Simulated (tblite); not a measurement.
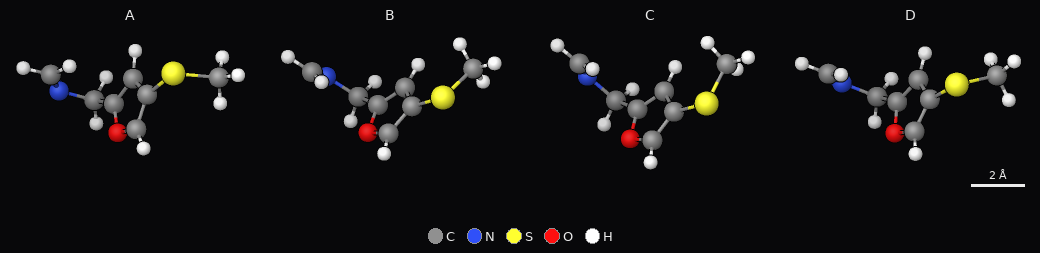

4 geometries from one relaxation of C₇H₉NOS, in shuffled order. The picture is a ball-and-stick view, seen at a tilt.

Computed with GFN2-xTB geometry optimisation, gas phase in tblite 0.8.0. 

Q: Order the frames from highest to lowest energy.

A: A, D, B, C. They are steps 0, 105, 146, 225, at +0.744 eV, +0.041 eV, +0.017 eV relative to the last. An H atom moves most after the best rigid fit: 1.54 Å. Largest moves by element: H 1.54 Å, S 1.25 Å, C 0.72 Å, N 0.65 Å, O 0.37 Å. Some distances before and after: C–H 1.130 → 1.086 Å, C–O 1.303 → 1.346 Å, C–H 1.108 → 1.070 Å, C–C 1.388 → 1.421 Å. Bond angles that change, for instance: O–C–H 130.0° → 118.1°, C–C–H 121.7° → 131.4°, N–C–C 109.1° → 117.3°. Groups turn about C–S by about 85°, C–N by about 35°, C–S by about 20°. After 225 geometry steps the energy has fallen by 0.744 eV. The run took 1.6 s on 1 thread of Arm Neoverse V2, with other jobs on the host.
